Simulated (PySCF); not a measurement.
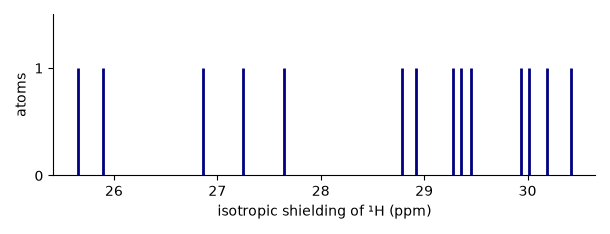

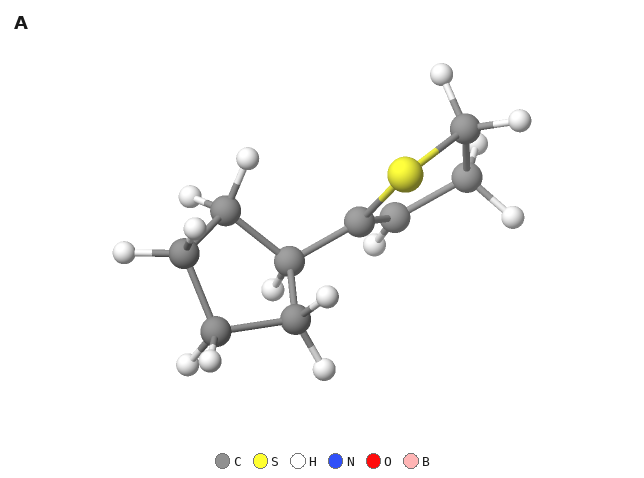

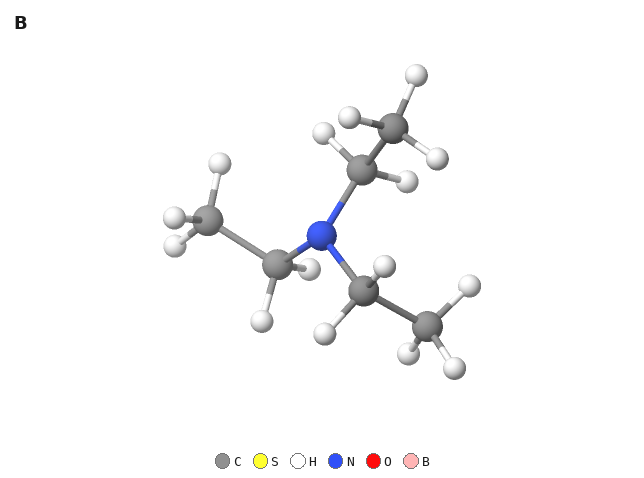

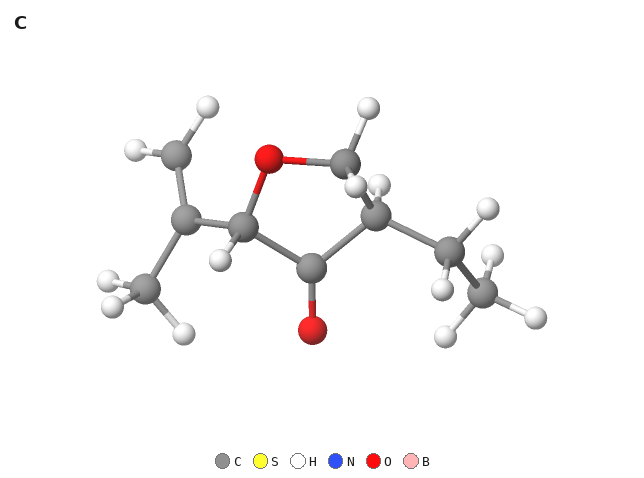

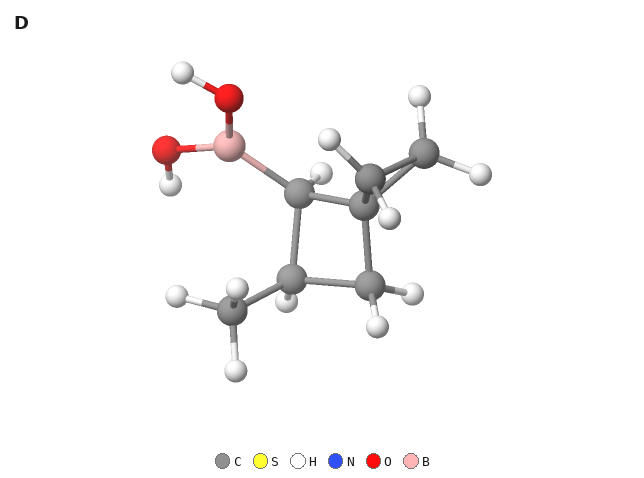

The sticks are computed shieldings of one of the molecules, for one fixed geometry (PBE0-D3(BJ)/def2-SVP) with near-equal lines merged to their mean. Low shielding means a high chemical shift. Method: GIAO PBE0/pcSseg-1 NMR shielding, non-relativistic, IEF-PCM tetrahydrofuran (PySCF 2.14.0).

> Which molecule gives this pattern?

C, `C=C(C)[C@@H]1OC[C@@H](CC)C1=O`. Its 14 H atoms give lines at 25.65, 25.89, 26.86, 27.25, 27.65, 28.79, 28.92, 29.28, 29.36, 29.45, 29.94, 30.01, 30.19, 30.42 ppm.

Cost: 4 timed runs behind this (PBE0/pcSseg-1 NMR shielding; inputs of 22 to 25 atoms) needed 79 s to 2.6 min of wall time each, on one thread (processor not recorded).
